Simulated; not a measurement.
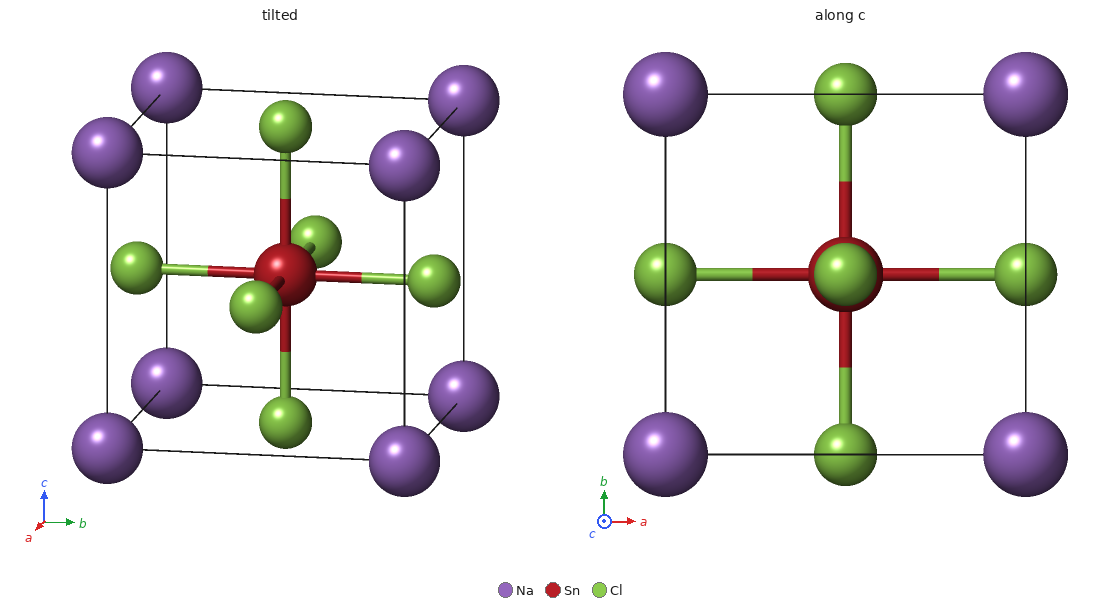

Shown here is a ball-and-stick view of the crystal, taken slightly off an axis and along the c axis. Lines trace the edges of the conventional unit cell.

NaSnCl3, cubic perovskite, space group Pm-3m (No. 221), a = 5.528 Å, b = 5.528 Å, c = 5.528 Å, α = 90.00°, β = 90.00°, γ = 90.00°. Source of the structure: a structure type filled with these elements by a generator (whether the compound takes this form wasn't checked). Earlier steps of the study may have refined or changed the cell and positions. A calculation with the program used it as input.

This one geometry was computed with an electronic-structure code (DFT, plane waves, PAW) at three levels of theory: HSE06, PBE and r2SCAN. It was relaxed beforehand with r2SCAN.

Question: How does the band gap change with the level of theory?

Answer: PBE: a gap of 0.62 eV, indirect; r2SCAN: a gap of 0.95 eV, direct; HSE06: a gap of 1.18 eV, indirect.

Question: Collect the results in a table.

Answer:
| level | cutoff (eV) | k-mesh of the run's cell | gap (eV) | pressure (GPa) |
| --- | --- | --- | --- | --- |
| HSE06 | 420 | 4×4×4 | 1.18 | 0.3 |
| PBE | 420 | 6×6×6 | 0.62 | 0.4 |
| r2SCAN | 500 | 6×6×6 | 0.95 | -0.1 |

Gaps are taken on the k-mesh, the band path or extra points of each run.

Wall-clock times with 5 atoms in the input: PBE single point, 6.9 s; r2SCAN single point, 17 s; HSE06 single point, 3 min. They ran on 2 threads (processor not recorded). Each time covers all that its run computed. The program was a development build.
